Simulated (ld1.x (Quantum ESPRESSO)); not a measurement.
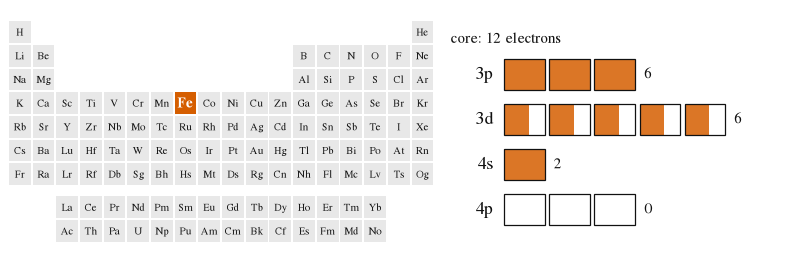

Figure 1. Left, the place of iron in the periodic table; right, the valence shells of the reference configuration: a box for each of the 2l + 1 orbitals, shaded by the share of the shell that is filled, with the electron count at the right.

**Pseudopotential generation: Fe (part 1 of 2)**

Iron (Fe, Z = 26), core [Ne] 3s2, reference valence 3p6 3d6 4s2 4p0, valence charge 14. Computed at this level: ultrasoft potential, PBEsol, scalar-relativistic, made with ld1.x (Quantum ESPRESSO) 7.5.

Input file:
```
 &input
   title='Fe', zed=26., rel=1, dft='PBESOL', iswitch=3,
   config='[Ar] 3d6 4s2 4p0',
   nld=3, rlderiv=3.10, eminld=-6.0, emaxld=5.0, deld=0.02
 /
 &inputp
   pseudotype=3, tm=.true., lloc=-1, rcloc=1.15,
   nlcc=.true., new_core_ps=.true.,
   which_augfun='PSQ', rmatch_augfun=1.35,
   file_pseudopw='Fe.UPF', file_wfcaegen='ae.wfc', file_wfcncgen='nc.wfc', file_beta='beta', file_chi='chi', file_wfcusgen='us.wfc'
 /
6
4S  1  0   2.00   0.00  2.55  2.85  0.0
4S  1  0   0.00   3.15  2.55  2.85  0.0
3P  2  1   6.00   0.00  1.20  1.25  0.0
4P  3  1   0.00   0.00  1.20  1.25  0.0
3D  3  2   6.00   0.00  1.70  1.90  0.0
3D  3  2   0.00   1.40  1.70  1.90  0.0
 &test
   configts(1)='3p6 3d6 4s2 4p0'
 /
```

Input of the test run:
```
 &input
   title='Fe', zed=26., rel=1, dft='PBESOL', iswitch=2,
   config='[Ar] 3d6 4s2 4p0'
 /
 &test
   file_pseudo='Fe.UPF', nconf=8,
   configts(1)='3p6 3d6 4s2 4p0',
   configts(2)='3p6 3d6 4s1 4p0',
   configts(3)='3p6 3d6 4s0 4p0',
   configts(4)='3p6 3d5 4s0 4p0',
   configts(5)='3p6 3d6 4s0 4p2',
   configts(6)='3p6 3d5 4s2 4p1',
   configts(7)='3p6 3d6 4s1 4p1',
   configts(8)='3p6 3d6.5 4s1.5 4p0'
 /
```

Run as:
```bash
ld1.x < Fe.in > Fe.out
```

Output:
```
     Program LD1 v.7.5
     --------------------------- All-electron run ----------------------------

     Fe
     scalar relativistic calculation

     atomic number is 26.00
     dft =PBESOL   lsd =0 sic =0 latt =0  beta=0.20 tr2=1.0E-14
     Exchange-correlation= PBESOL
                           (   1   4  10   8   0   0   0)
     mesh =1191 r(mesh) = 101.18024 a.u. xmin = -7.00 dx = 0.01250
     1 Ry =  13.60569312 eV, c = 137.03599908

     n l     nl                  e(Ry)          e(Ha)          e(eV)
     1 0     1S 1( 2.00)      -513.8799      -256.9400     -6991.6928
     2 0     2S 1( 2.00)       -60.1837       -30.0918      -818.8409
     2 1     2P 1( 6.00)       -51.3016       -25.6508      -697.9943
     3 0     3S 1( 2.00)        -6.8917        -3.4458       -93.7661
     3 1     3P 1( 6.00)        -4.4043        -2.2022       -59.9241
     3 2     3D 1( 6.00)        -0.5534        -0.2767        -7.5291
     4 0     4S 1( 2.00)        -0.3903        -0.1952        -5.3104
     4 1     4P 1( 0.00)        -0.0955        -0.0477        -1.2992

     final scf error:  3.2E-15 reached in  33 iterations

     Etot =   -2542.526533 Ry,   -1271.263267 Ha,  -34592.835771 eV

     Ekin =    2572.635545 Ry,    1286.317773 Ha,   35002.489744 eV
     Encl =   -6082.404145 Ry,   -3041.202072 Ha,  -82755.324243 eV
     Eh   =    1075.906622 Ry,     537.953311 Ha,   14638.455326 eV
     Exc  =    -108.664556 Ry,     -54.332278 Ha,   -1478.456598 eV

     normalization and overlap integrals

     s(1S/1S) =  1.000000  <r> =   0.0585  <r2> =    0.0046  r(max) =   0.0385
     s(2S/2S) =  1.000000  <r> =   0.2672  <r2> =    0.0843  r(max) =   0.2213
     s(2P/2P) =  1.000000  <r> =   0.2357  <r2> =    0.0683  r(max) =   0.1790
     s(3S/3S) =  1.000000  <r> =   0.8113  <r2> =    0.7603  r(max) =   0.6990
     s(3P/3P) =  1.000000  <r> =   0.8582  <r2> =    0.8698  r(max) =   0.7167
     s(3D/3D) =  1.000000  <r> =   1.1413  <r2> =    1.7660  r(max) =   0.7078
     s(4S/4S) =  1.000000  <r> =   2.9755  <r2> =   10.3099  r(max) =   2.4095
     s(4P/4P) =  1.000000  <r> =   4.4149  <r2> =   23.5862  r(max) =   3.2933

     ------------------------ End of All-electron run ------------------------

     --------------------- Generating US pseudopotential ---------------------

      Generating local potential from pseudized AE potential:
      Matching radius rcloc =   1.1500

      Local pseudo, rcloc= 1.152 Estimated cut-off energy=    18.68 Ry

      Computing core charge for nlcc:

       r > 0.40 : true rho core
      Core charge pseudized with two Bessel functions
      Integrated core pseudo-charge :   8.75
      Wfc-us  4S rcutus= 2.835  Estimated cut-off energy=     5.79 Ry
      Wfc-us  4S rcutus= 2.835  Estimated cut-off energy=    14.45 Ry
      Wfc-us  3P rcutus= 1.242  Estimated cut-off energy=    53.49 Ry
      Wfc-us  4P rcutus= 1.242  Estimated cut-off energy=    93.76 Ry
      Wfc-us  3D rcutus= 1.900  Estimated cut-off energy=    32.49 Ry
      Wfc-us  3D rcutus= 1.900  Estimated cut-off energy=    60.17 Ry

     Q pseudized with Bessel functions
     Expected ecutrho=     229.9145 due to l1=  2   l2=  2

     ------------------- End of pseudopotential generation -------------------

     --------------------------- All-electron run ----------------------------

     Fe
     scalar relativistic calculation

     atomic number is 26.00
     dft =PBESOL   lsd =0 sic =0 latt =0  beta=0.20 tr2=1.0E-14
     Exchange-correlation= PBESOL
                           (   1   4  10   8   0   0   0)
     mesh =1191 r(mesh) = 101.18024 a.u. xmin = -7.00 dx = 0.01250
     1 Ry =  13.60569312 eV, c = 137.03599908

     n l     nl                  e(Ry)          e(Ha)          e(eV)
     1 0     1S 1( 2.00)      -513.8799      -256.9400     -6991.6928
     2 0     2S 1( 2.00)       -60.1837       -30.0918      -818.8409
     2 1     2P 1( 6.00)       -51.3016       -25.6508      -697.9943
     3 0     3S 1( 2.00)        -6.8917        -3.4458       -93.7661
     3 1     3P 1( 6.00)        -4.4043        -2.2022       -59.9241
     3 2     3D 1( 6.00)        -0.5534        -0.2767        -7.5291
     4 0     4S 1( 2.00)        -0.3903        -0.1952        -5.3104
     4 1     4P 1( 0.00)        -0.0955        -0.0477        -1.2992

     final scf error:  3.2E-15 reached in  33 iterations

     Etot =   -2542.526533 Ry,   -1271.263267 Ha,  -34592.835771 eV

     Ekin =    2572.635545 Ry,    1286.317773 Ha,   35002.489744 eV
     Encl =   -6082.404145 Ry,   -3041.202072 Ha,  -82755.324243 eV
     Eh   =    1075.906622 Ry,     537.953311 Ha,   14638.455326 eV
     Exc  =    -108.664556 Ry,     -54.332278 Ha,   -1478.456598 eV

     normalization and overlap integrals

     s(1S/1S) =  1.000000  <r> =   0.0585  <r2> =    0.0046  r(max) =   0.0385
     s(2S/2S) =  1.000000  <r> =   0.2672  <r2> =    0.0843  r(max) =   0.2213
     s(2P/2P) =  1.000000  <r> =   0.2357  <r2> =    0.0683  r(max) =   0.1790
     s(3S/3S) =  1.000000  <r> =   0.8113  <r2> =    0.7603  r(max) =   0.6990
     s(3P/3P) =  1.000000  <r> =   0.8582  <r2> =    0.8698  r(max) =   0.7167
     s(3D/3D) =  1.000000  <r> =   1.1413  <r2> =    1.7660  r(max) =   0.7078
     s(4S/4S) =  1.000000  <r> =   2.9755  <r2> =   10.3099  r(max) =   2.4095
     s(4P/4P) =  1.000000  <r> =   4.4149  <r2> =   23.5862  r(max) =   3.2933

     ------------------------ End of All-electron run ------------------------

     Computing logarithmic derivative in   3.11327
     Computing logarithmic derivative in   3.11327
     Computing the partial wave expansion
     R is outside the sphere for l=    0 j= 0.00
     R is outside the sphere for l=    0 j= 0.00
     R is outside the sphere for l=    1 j= 0.00
     R is outside the sphere for l=    1 j= 0.00
     R is outside the sphere for l=    2 j= 0.00
     R is outside the sphere for l=    2 j= 0.00

     ---------------------- Testing the pseudopotential ----------------------

     Fe
     scalar relativistic calculation

     atomic number is 26.00   valence charge is 14.00
     dft =PBESOL   lsd =0 sic =0 latt =0  beta=0.20 tr2=1.0E-14
     mesh =1191 r(mesh) = 101.18024 xmin = -7.00 dx = 0.01250

     n l     nl             e AE (Ry)        e PS (Ry)    De AE-PS (Ry)
     2 1     3P   1( 6.00)       -4.40434       -4.40434        0.00000
     3 2     3D   1( 6.00)       -0.55338       -0.55338        0.00000
     1 0     4S   1( 2.00)       -0.39031       -0.39031        0.00000
     3 1     4P   1( 0.00)       -0.09549       -0.09549       -0.00000

     eps = 1.0E-15  iter =  4

     Etot =   -2542.526533 Ry,   -1271.263267 Ha,  -34592.835771 eV
     Etotps =  -215.882443 Ry,    -107.941222 Ha,   -2937.230274 eV

     Ekin =      52.156661 Ry,      26.078330 Ha,     709.627519 eV
     Encl =    -406.603357 Ry,    -203.301679 Ha,   -5532.120503 eV
     Ehrt =     154.129552 Ry,      77.064776 Ha,    2097.039383 eV
     Ecxc =     -61.499697 Ry,     -30.749848 Ha,    -836.746002 eV
     (Ecc =     -35.781961 Ry,     -17.890980 Ha,    -486.838380 eV)
     Epseu=      45.934398 Ry,      22.967199 Ha,     624.969329 eV

     ---------------------- End of pseudopotential test ----------------------
```

Output of the test run (extracts):
```
     ---------------------- Testing the pseudopotential ----------------------

     Fe
     scalar relativistic calculation

     atomic number is 26.00   valence charge is 14.00
     dft =PBESOL   lsd =0 sic =0 latt =0  beta=0.20 tr2=1.0E-14
     mesh =1191 r(mesh) = 101.18024 xmin = -7.00 dx = 0.01250

     n l     nl             e AE (Ry)        e PS (Ry)    De AE-PS (Ry)
     2 1     3P   1( 6.00)       -4.40434       -4.40434        0.00000
     3 2     3D   1( 6.00)       -0.55338       -0.55338        0.00000
     1 0     4S   1( 2.00)       -0.39031       -0.39031        0.00000
     3 1     4P   1( 0.00)       -0.09549       -0.09549       -0.00000

     eps = 1.0E-15  iter =  4

     Etot =   -2542.526533 Ry,   -1271.263267 Ha,  -34592.835771 eV
     Etotps =  -215.882443 Ry,    -107.941222 Ha,   -2937.230274 eV

     Ekin =      52.156661 Ry,      26.078330 Ha,     709.627519 eV
     Encl =    -406.603357 Ry,    -203.301679 Ha,   -5532.120503 eV
     Ehrt =     154.129552 Ry,      77.064776 Ha,    2097.039383 eV
     Ecxc =     -61.499697 Ry,     -30.749848 Ha,    -836.746002 eV
     (Ecc =     -35.781961 Ry,     -17.890980 Ha,    -486.838380 eV)
     Epseu=      45.934398 Ry,      22.967199 Ha,     624.969329 eV

     ---------------------- End of pseudopotential test ----------------------

     ---------------------- Testing the pseudopotential ----------------------

     Fe
     scalar relativistic calculation

     atomic number is 26.00   valence charge is 14.00
     dft =PBESOL   lsd =0 sic =0 latt =0  beta=0.20 tr2=1.0E-14
     mesh =1191 r(mesh) = 101.18024 xmin = -7.00 dx = 0.01250

     n l     nl             e AE (Ry)        e PS (Ry)    De AE-PS (Ry)
     2 1     3P   1( 6.00)       -5.03237       -5.03320        0.00082
     3 2     3D   1( 6.00)       -1.17477       -1.17603        0.00126
     1 0     4S   1( 1.00)       -0.90596       -0.90624        0.00028
     3 1     4P   1( 0.00)       -0.53612       -0.53657        0.00046

     eps = 3.0E-15  iter = 16

     Etot =   -2541.883795 Ry,   -1270.941898 Ha,  -34584.090870 eV
     Etotps =  -215.239441 Ry,    -107.619720 Ha,   -2928.481776 eV
     dEtot_ae =       0.642738 Ry
     dEtot_ps =       0.643003 Ry,   Delta E=      -0.000264 Ry

     Ekin =      52.066252 Ry,      26.033126 Ha,     708.397444 eV
     Encl =    -397.947886 Ry,    -198.973943 Ha,   -5414.356813 eV
     Ehrt =     145.729427 Ry,      72.864714 Ha,    1982.749869 eV
     Ecxc =     -61.142709 Ry,     -30.571354 Ha,    -831.888931 eV
     (Ecc =     -35.781961 Ry,     -17.890980 Ha,    -486.838380 eV)
     Epseu=      46.055475 Ry,      23.027737 Ha,     626.616654 eV

     ---------------------- End of pseudopotential test ----------------------

     ---------------------- Testing the pseudopotential ----------------------

     Fe
     scalar relativistic calculation

     atomic number is 26.00   valence charge is 14.00
     dft =PBESOL   lsd =0 sic =0 latt =0  beta=0.20 tr2=1.0E-14
     mesh =1191 r(mesh) = 101.18024 xmin = -7.00 dx = 0.01250

     n l     nl             e AE (Ry)        e PS (Ry)    De AE-PS (Ry)
     2 1     3P   1( 6.00)       -5.75858       -5.75868        0.00009
     3 2     3D   1( 6.00)       -1.88776       -1.88893        0.00117
     1 0     4S   1( 0.00)       -1.46946       -1.46796       -0.00151
     3 1     4P   1( 0.00)       -1.03466       -1.03487        0.00021

     eps = 2.4E-15  iter =  9

     Etot =   -2540.699320 Ry,   -1270.349660 Ha,  -34567.975261 eV
     Etotps =  -214.055186 Ry,    -107.027593 Ha,   -2912.369172 eV
     dEtot_ae =       1.827214 Ry
     dEtot_ps =       1.827257 Ry,   Delta E=      -0.000044 Ry

     Ekin =      52.078938 Ry,      26.039469 Ha,     708.570055 eV
     Encl =    -387.940101 Ry,    -193.970051 Ha,   -5278.193971 eV
     Ehrt =     136.700687 Ry,      68.350343 Ha,    1859.907597 eV
     Ecxc =     -60.783427 Ry,     -30.391714 Ha,    -827.000658 eV
     (Ecc =     -35.781961 Ry,     -17.890980 Ha,    -486.838380 eV)
     Epseu=      45.888717 Ry,      22.944359 Ha,     624.347806 eV

     ---------------------- End of pseudopotential test ----------------------

     ---------------------- Testing the pseudopotential ----------------------

     Fe
     scalar relativistic calculation

     atomic number is 26.00   valence charge is 14.00
     dft =PBESOL   lsd =0 sic =0 latt =0  beta=0.20 tr2=1.0E-14
     mesh =1191 r(mesh) = 101.18024 xmin = -7.00 dx = 0.01250

     n l     nl             e AE (Ry)        e PS (Ry)    De AE-PS (Ry)
     2 1     3P   1( 6.00)       -7.11442       -9.20130        2.08688  !
     3 2     3D   1( 5.00)       -3.17346       -3.17346        0.00000
     1 0     4S   1( 0.00)       -2.27969       -2.27969        0.00000
     3 1     4P   1( 0.00)       -1.75335       -1.75335        0.00000

     eps = 1.0E-22  iter =  6

     Etot =   -2538.186606 Ry,   -1269.093303 Ha,  -34533.788044 eV
     Etotps =  -106.857022 Ry,     -53.428511 Ha,   -1453.863851 eV
     dEtot_ae =       4.339928 Ry
     dEtot_ps =     109.025421 Ry,   Delta E=    -104.685493 Ry

     Ekin =     -71.075061 Ry,     -35.537531 Ha,    -967.025471 eV
     Encl =       0.000000 Ry,       0.000000 Ha,       0.000000 eV
     Ehrt =       0.000000 Ry,       0.000000 Ha,       0.000000 eV
     Ecxc =     -35.781961 Ry,     -17.890980 Ha,    -486.838380 eV
     (Ecc =     -35.781961 Ry,     -17.890980 Ha,    -486.838380 eV)

     ---------------------- End of pseudopotential test ----------------------
```

(Continued in part 2.) Outcome of the run: generated, but the overlap operator is not positive, so unusable.

Time and hardware: the calculation behind this needed 2.3 s of wall time on one thread (processor not recorded).
